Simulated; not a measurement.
**C2H7NOSi (SMILES NC1([SiH3])CO1): density, localisation and related maps**

The calculation's input:

```
crystal:
  periodic: [false, false, false]
  atoms:
    - {symbol: N, position_ang: [-1.005271, 1.202410, 0.281452]}
    - {symbol: C, position_ang: [-0.274903, 0.043488, -0.050278]}
    - {symbol: Si, position_ang: [1.593161, 0.270403, -0.147842]}
    - {symbol: C, position_ang: [-0.821581, -1.268713, 0.285728]}
    - {symbol: O, position_ang: [-0.811755, -0.850458, -1.066017]}
    - {symbol: H, position_ang: [-0.871188, 1.942453, -0.395048]}
    - {symbol: H, position_ang: [-1.997061, 1.023520, 0.379669]}
    - {symbol: H, position_ang: [2.201102, -1.011909, -0.580341]}
    - {symbol: H, position_ang: [2.135176, 0.668773, 1.176281]}
    - {symbol: H, position_ang: [1.901639, 1.338891, -1.136243]}
    - {symbol: H, position_ang: [-1.804707, -1.310637, 0.754012]}
    - {symbol: H, position_ang: [-0.167612, -2.103420, 0.532628]}
basis:
  gaussian: {orbitals: def2-TZVPP}
hamiltonian: {xc: pbe0, dispersion: d4}
output: {orbitals: {seedname: orbitals}}
```

Launched as:

```sh
dft run in.yaml --threads 4 --pin off --events-out ev --progress --plain --max-ram 10444MiB
```

Geometry: PBE0-D4/def2-TZVP.

All numbers below come from RKS PBE0-D4/def2-TZVPP.

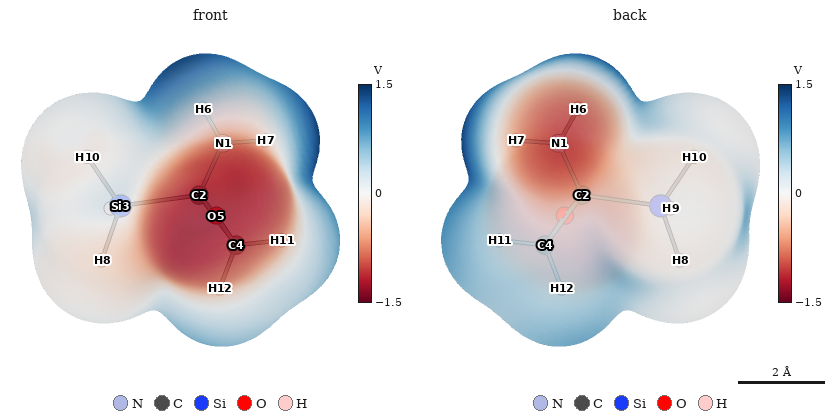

Figure 1. The electrostatic potential painted on the density surface at 0.001 e/bohr³, seen from the front and from behind; the colour scale runs from red (negative) to blue (positive).

Where is the surface potential most negative and most positive?

Answer. The most negative region (about −1.3 V) lies over O5, the most positive (about +1.4 V) over H6 and H7. O5 is a likely acceptor of a hydrogen bond.

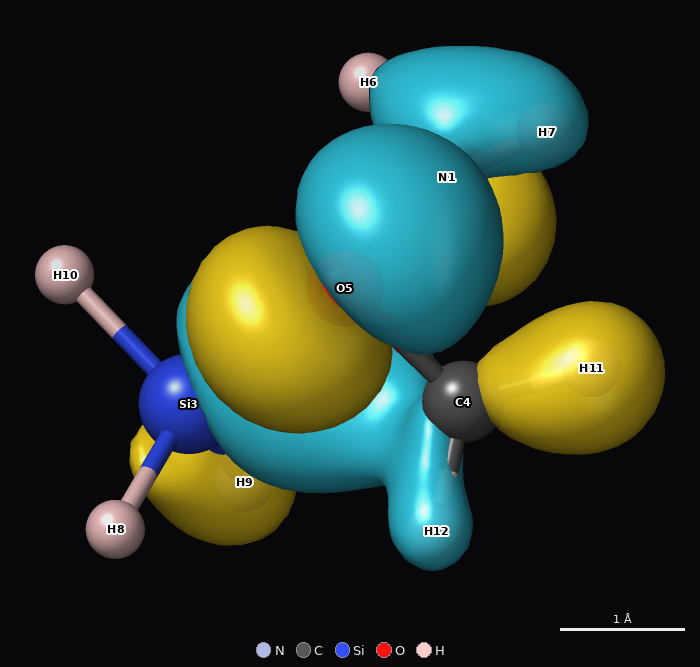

Figure 2. The HOMO−1 at ±0.1 Å⁻³ᐟ² (yellow and cyan are the two phases), seen at a tilt.

What is the character of this orbital?

Answer. By Hirshfeld shares it lies mainly on O5 (about 50 %), N1 (about 15 %), C2 (about 15 %), Si3 (about 10 %) and C4 (about 5 %). Its energy is −7.98 eV.

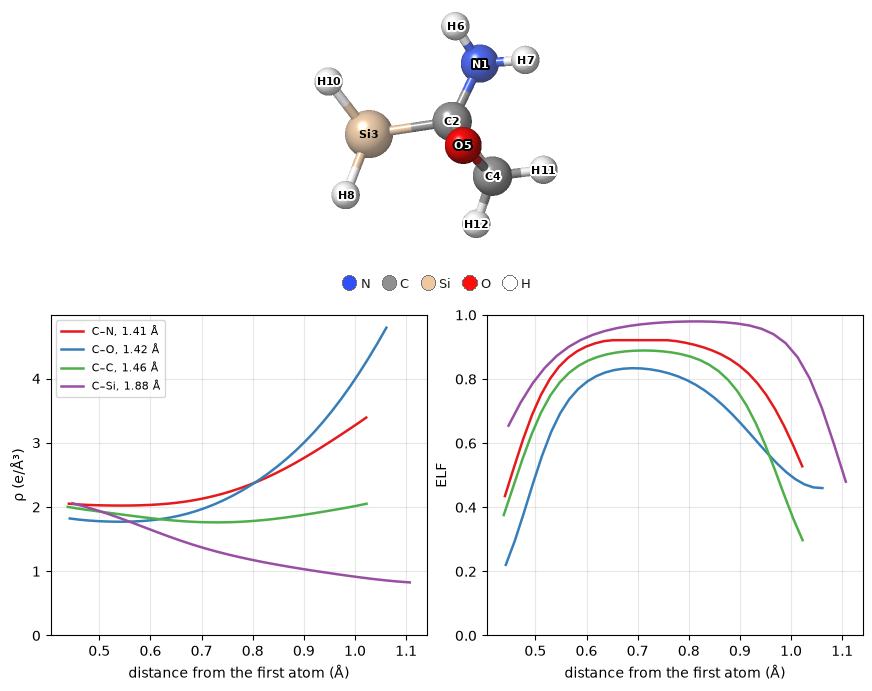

Figure 3. Electron density and ELF along straight lines between neighbouring atoms. The curves leave out the atomic cores. The structure is drawn too.

What can be read from the curves?

Answer. C–N (1.41 Å): ρ is about 2.1 e/Å³ halfway; the ELF peaks at about 0.90 between the atoms (localised, covalent bonding).
C–O (1.42 Å): the density is about 2 e/Å³ at the midpoint, with its minimum of 1.8 e/Å³ about 0.5 Å from C; the ELF peaks at about 0.85 between the atoms: a shared but strongly polarised pair.
C–C (1.46 Å): ρ at the midpoint is about 1.8 e/Å³; the ELF peaks at about 0.90 between the atoms; a shared electron pair.
C–Si (1.88 Å): ρ at the midpoint is about 0.98 e/Å³; the ELF peaks at about 1 between the atoms; a shared electron pair.

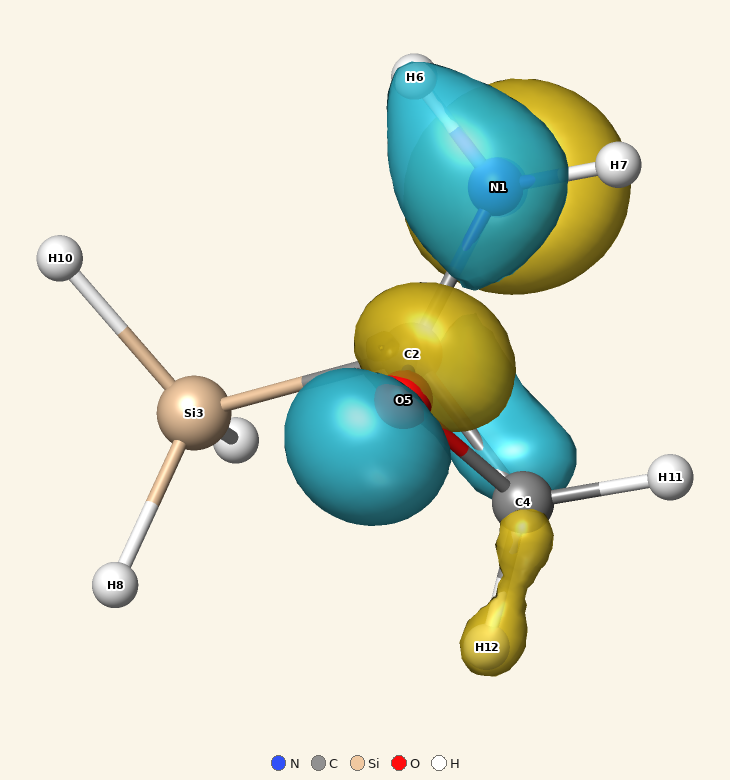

Figure 4. The HOMO at ±0.2 Å⁻³ᐟ² (yellow and cyan are the two phases), seen at a tilt.

Describe this orbital and give its energy.

Answer. By Hirshfeld shares it lies mainly on N1 (about 45 %), O5 (about 30 %), C2 (about 10 %) and C4 (about 5 %); largely a combination of lone pairs on N1 and O5. Its energy is −7.38 eV.

The PBE0-D4/def2-TZVPP single point behind this (12 atoms in its input) needed 1.6 s of wall time on 4 threads of Intel Xeon 6975P-C. The host was shared with other jobs. The program was a development build.
